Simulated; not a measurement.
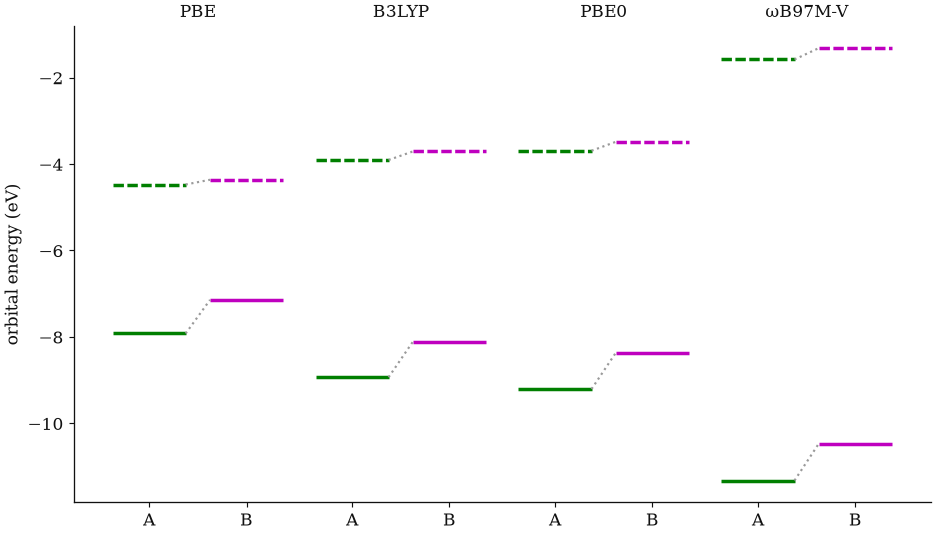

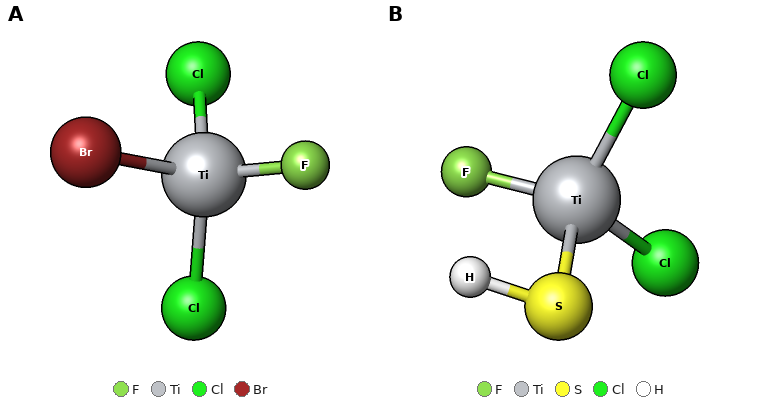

One change: A, TiBrCl₂F (SMILES [F][Ti]([Cl])([Cl])[Br]), becomes B, TiHSCl₂F (SMILES [F][Ti]([SH])([Cl])[Cl]). Br on Ti is replaced by SH. HOMO (solid) and LUMO (dashed) computed in def2-TZVPP at PBE0-D4/def2-TZVP geometries, both minima by their frequencies, gas phase.

**What does the change do to HOMO and LUMO?**

PBE: the HOMO rises by 0.78 eV, the LUMO rises by 0.11 eV, and the separation goes from 3.45 to 2.78 eV. B3LYP: the HOMO rises by 0.83 eV, the LUMO rises by 0.20 eV, and the separation goes from 5.03 to 4.40 eV. PBE0: the HOMO rises by 0.84 eV, the LUMO rises by 0.21 eV, and the separation goes from 5.51 to 4.88 eV. ωB97M-V: the HOMO rises by 0.86 eV, the LUMO rises by 0.26 eV, and the separation goes from 9.74 to 9.15 eV.

**Do the functionals agree on the effect?**

They agree on the direction for both levels; the HOMO shift lies between 0.78 and 0.86 eV and the LUMO shift between 0.11 and 0.26 eV, while the separations themselves differ by up to 6.4 eV between functionals.
